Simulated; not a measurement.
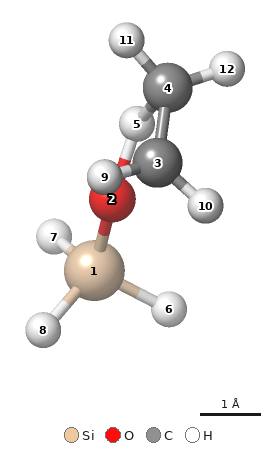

This is the input geometry for a constrained relaxation of C$_{2}$H$_{8}$OSi. Style: ball-and-stick. Shown from a free direction.

The reaction that was planned forms O2–H5 and breaks O2–C3, C4–H5 (atoms numbered from 1 in input order).

All numbers below come from RKS PBE0-D4/def2-SVP.

Input
```yaml
crystal:
  periodic: [false, false, false]
  atoms:
    - {symbol: Si, position_ang: [0.311600, 0.880800, 1.905400]}
    - {symbol: O, position_ang: [0.287000, 0.273000, 0.420700]}
    - {symbol: C, position_ang: [-0.323400, -1.204200, -0.844200]}
    - {symbol: C, position_ang: [-0.194000, -0.270700, -1.872300]}
    - {symbol: H, position_ang: [0.175600, 0.541500, -0.877300]}
    - {symbol: H, position_ang: [-1.050300, 1.192700, 2.361300]}
    - {symbol: H, position_ang: [1.107200, 2.110900, 1.874800]}
    - {symbol: H, position_ang: [0.908400, -0.094500, 2.821200]}
    - {symbol: H, position_ang: [0.475900, -1.882000, -0.597500]}
    - {symbol: H, position_ang: [-1.269000, -1.379600, -0.360300]}
    - {symbol: H, position_ang: [0.655300, -0.335500, -2.534900]}
    - {symbol: H, position_ang: [-1.084300, 0.167600, -2.297100]}
basis:
  gaussian: {orbitals: def2-SVP}
hamiltonian: {xc: pbe0, dispersion: d4}
relax: {f_tol: 0.04, max_steps: 150, escape_saddle: false, constraints: [{distance: [1, 4]}, {distance: [1, 2]}, {distance: [3, 4]}]}
```

Run as
```bash
dft run in.yaml --threads 4 --pin off --events-out ev --progress --plain --max-ram 9574MiB
```

Predict the outcome.

Answer. The largest move after the best rigid fit is that of O2, 0.47 Å. Largest moves by element: O 0.47 Å, H 0.45 Å, C 0.10 Å, Si 0.09 Å. Some distances before and after: Si1–O2 1.604 → 1.655 Å, Si1–H6 1.470 → 1.506 Å, Si1–H8 1.465 → 1.498 Å, Si1–H7 1.465 → 1.498 Å. Bond angles that change, for instance: C3–C4–H5 83.3° → 74.9°, O2–Si1–H7 107.9° → 111.3°, H7–Si1–H8 110.5° → 108.1°. Among other motions, groups turn about Si1–O2 by about 40°. Over 11 geometry steps the energy falls by 4.46 kcal/mol. The largest force component left free by the constraints goes from 0.87 to 0.018 eV/Å. The forces were under the threshold at step 5 (counted from 0), but the run went on from there. Cost: 17 s on 4 threads of Arm Neoverse V1, on a shared host.

History of the run:

| step | E − E(0), kcal/mol | largest force component, eV/Å |
| --- | --- | --- |
| 0 | 0.00 | 0.8712 |
| 1 | -3.65 | 0.5925 |
| 2 | -4.01 | 0.1450 |
| 3 | -4.03 | 0.1372 |
| 4 | -4.09 | 0.0515 |
| 5 | -4.18 | 0.0293 |
| 6 | -4.24 | 0.2295 |
| 7 | -4.33 | 0.2004 |
| 8 | -4.38 | 0.0955 |
| 9 | -4.41 | 0.0729 |
| 10 | -4.45 | 0.0560 |
| 11 | -4.46 | 0.0181 |

The structure at the end:

```xyz
12

Si    0.3309    0.8487    1.8287
O     0.7391    0.1706    0.3747
C    -0.2747   -1.1490   -0.8025
C    -0.2932   -0.2456   -1.8633
H     0.3237    0.3990   -0.8681
H    -1.1470    1.1192    1.9289
H     1.0418    2.1502    2.0408
H     0.6867   -0.0651    2.9614
H     0.5121   -1.8988   -0.6982
H    -1.1333   -1.2611   -0.1352
H     0.4316   -0.3584   -2.6741
H    -1.2179    0.2904   -2.0932
```

After the run, drawn alike:

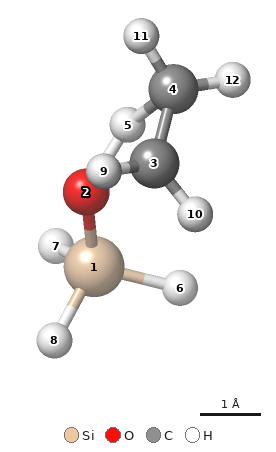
